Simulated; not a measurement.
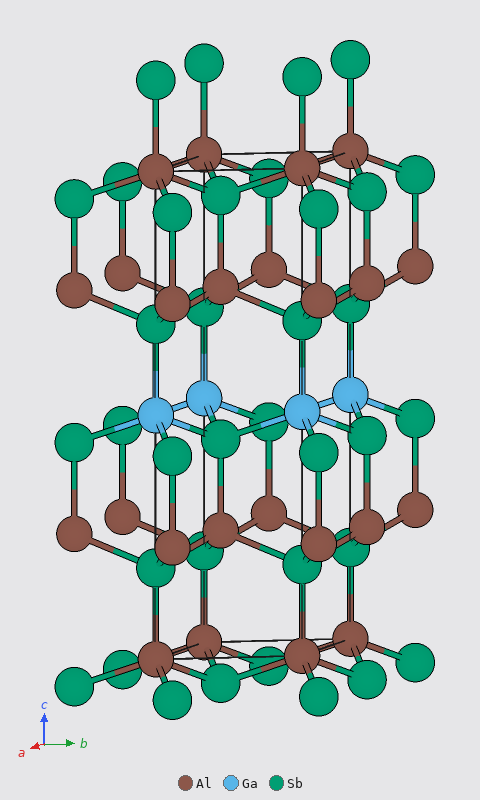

The image is a ball-and-stick drawing of a crystal, viewed slightly off an axis. One conventional unit cell is outlined, and atoms on its boundary appear in each equivalent place. Bonds that leave the box are completed with the atoms at their other ends.

Al3GaSb4, space group P3m1 (No. 156), a = 4.387 Å, b = 4.387 Å, c = 14.449 Å, α = 90.00°, β = 90.00°, γ = 120.00°. It goes back to a structure type filled with these elements by a generator (whether the compound takes this form wasn't checked). Earlier steps of the study, as a rule a relaxation of our own, may have changed the cell and positions, so they can lie some per cent off the listed ones. It went into a calculation with the program.

This one geometry was computed with an electronic-structure code (DFT, plane waves, PAW) at three levels of theory: r2SCAN, PBE and PBE with spin-orbit coupling.

### How does the band gap change with the level of theory?

PBE with spin-orbit coupling: a gap of 0.18 eV, direct; PBE: a gap of 0.39 eV, direct; r2SCAN: a gap of 0.73 eV, direct.

### Collect the results in a table.

| level | cutoff (eV) | k-mesh of the run's cell | gap (eV) | pressure (GPa) |
| --- | --- | --- | --- | --- |
| r2SCAN | 500 | 12×12×4 | 0.73 | -1.4 |
| PBE | 420 | 12×12×4 | 0.39 | 0.0 |
| PBE with spin-orbit coupling | 420 | 12×12×4 | 0.18 | 0.0 |

Gaps are taken on the k-mesh, the band path or extra points of each run.

Wall time of the runs with 8 atoms in the input: PBE single point, 72 s; r2SCAN single point, 2 min; PBE single point with spin-orbit coupling, 2.4 min. They ran on 4 threads of Intel Xeon 6975P-C (Granite Rapids). Launch command: `dft run input.yaml --threads 4 --pin off --max-ram 8192MiB --backend cpu --events-out ev --progress --plain --runs-dir out`. This isn't a like-for-like benchmark. The hosts were shared with other jobs. The program was a development build.
